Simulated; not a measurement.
# Transmission: Pt chain with one S atom in line

The transmission of a Pt chain with one S atom in line, at zero bias (PBE). The grey steps count the channels that the perfect lead has open at each energy, the most that could pass. The atoms stand where they were built, without relaxation. Spin–orbit coupling is left out. Both spins are treated alike.

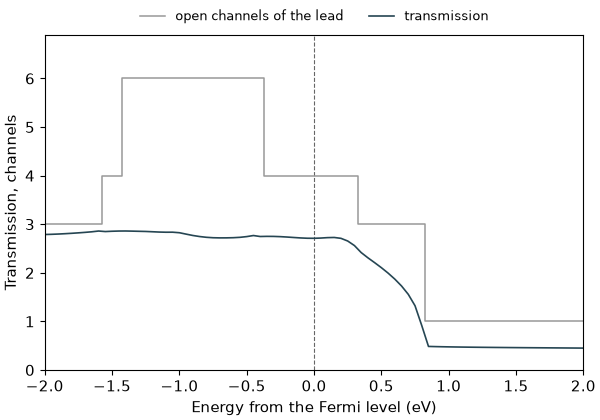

At the Fermi level the lead offers four channels for each spin, of which 2.71 get through. That makes a conductance of 2.71 G₀ (G₀ = 2e²/h). The leads are straight, evenly spaced chains, which a free chain of such atoms needn't be.

Values given without a source come from calculations.

Measured cost: 2.9 min on 1 thread of Intel Xeon Platinum 8375C at 2.90GHz (Ice Lake), shared host (SCF and transmission, PBE, Pt12S, 13 atoms, k-mesh 1×1×3, cutoff 420 eV).
